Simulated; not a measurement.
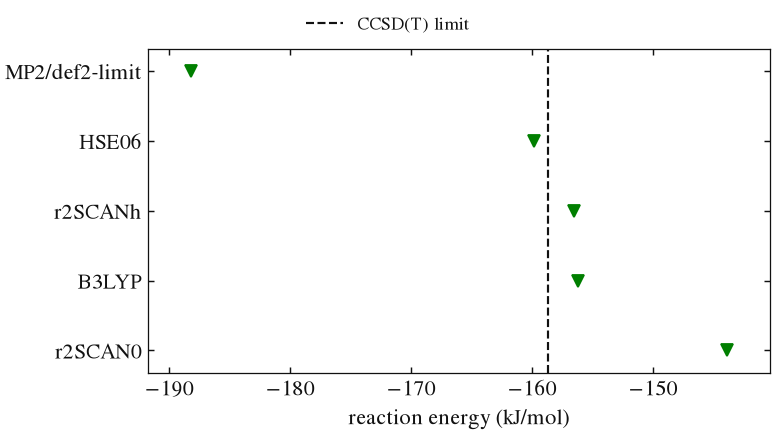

Electronic reaction energy of CH₅FO₂Si (CO[SiH](O)F) + F ([F]) [doublet] → CH₄FO₂Si (CO[Si](O)F) [doublet] + HF (F) (SMILES in brackets) at several levels (functionals in def2-TZVPP unless a basis is named), isolated molecules at PBE0-D4 triple-zeta geometries, minima by their frequencies, no zero-point or thermal terms. The line is frozen-core CCSD(T) at the basis limit (MP2 extrapolated from triple and quadruple zeta, plus CCSD(T) less MP2 in a smaller set). The limit lies 13.6 kJ/mol from CCSD(T)/def2-TZVPP, so the line itself is uncertain by a part of that.

Which level comes closest to the line (CCSD(T) limit), and which misses most?

Closest HSE06 (−159.8 kJ/mol), against −158.7 kJ/mol; farthest MP2/def2-limit (−188.2 kJ/mol).

Give the values.

```csv
level,kJ/mol,less CCSD(T) limit
MP2/def2-limit,−188.2,−29.5
HSE06,−159.8,−1.1
r2SCANh,−156.5,2.2
B3LYP,−156.2,2.5
r2SCAN0,−143.9,14.8
CCSD(T) limit,−158.7,0.0
```

Known limits of this run: one conformer of each flexible molecule.
